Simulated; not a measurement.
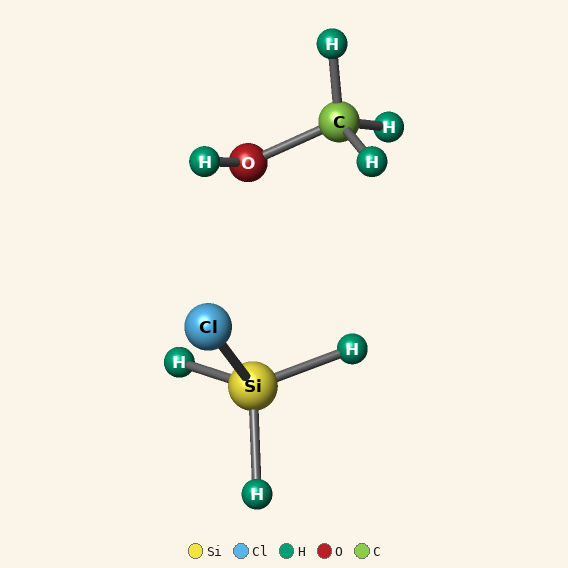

Harmonic vibrations computed with RKS PBE0-D4/def2-TZVP at a stationary point of the same level.

Is this a minimum or a saddle point?

A minimum: no imaginary frequency, and the lowest mode lies at 41 cm⁻¹.

List the wavenumbers.

27 modes: 41, 65, 84, 106, 129, 223, 376, 535, 650, 654, 927, 943, 962, 1070, 1105, 1177, 1382, 1475, 1490, 1506, 2240, 2266, 2284, 3013, 3069, 3134, 3855 cm⁻¹.

Run time: a run of the PBE0-D4/def2-TZVP vibrational analysis behind this (11 atoms in its input) took 1.8 min of wall time on 4 threads of Arm Neoverse V2. The host was shared with other jobs. The program was a development build.
